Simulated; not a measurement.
# Which axis? Three views of Ag₃Sb

Ag₃Sb (space group R3m, No. 160), a = 7.784 Å and c = 4.754 Å. The picture shows the structure after relaxing cell and atoms with r²SCAN.

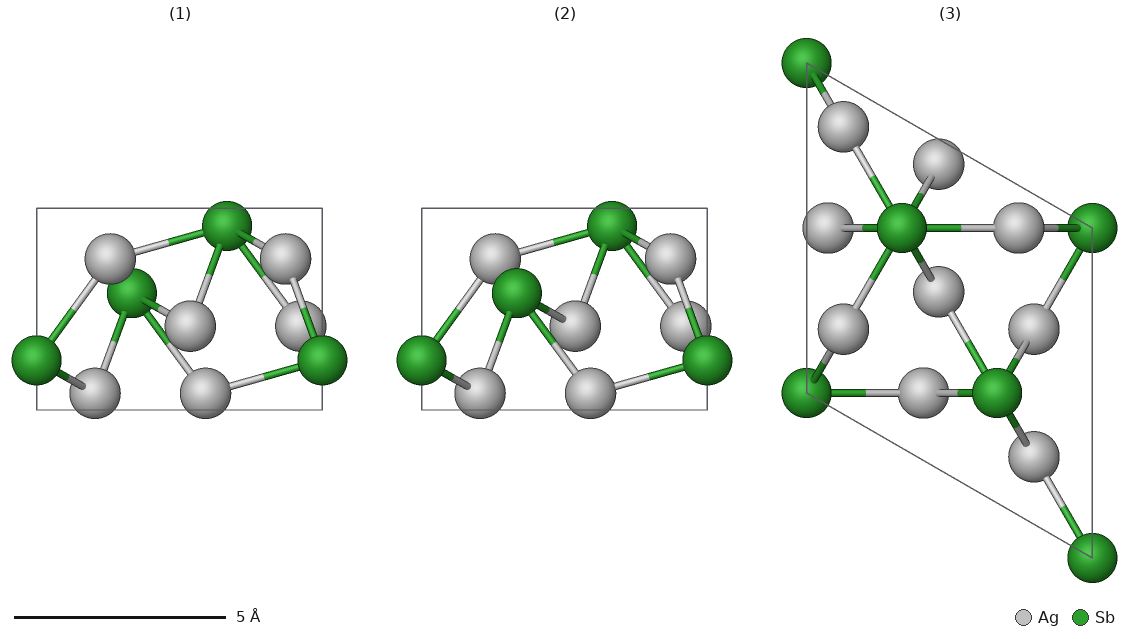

**Which panel looks down c?** Panel (3). Down c the outline of a hexagonal cell is a rhombus with angles of 60° and 120°, 7.78 Å on a side. The other two show rectangles of 6.74 by 4.75 Å, since a and b make an angle of 120° and so one of them is seen foreshortened.

Atoms that lie behind one another merge in such a view: the 15 balls drawn show at 10 places down a, 10 places down b and 15 places down c.

This arrangement was built for the calculation; it isn't taken from a measured crystal.

Measured cost: 53 s on 4 threads of Arm Neoverse V2, shared host (cell relaxation, r2SCAN, Ag3Sb, 4 atoms, k-mesh 9×9×9, cutoff 500 eV).
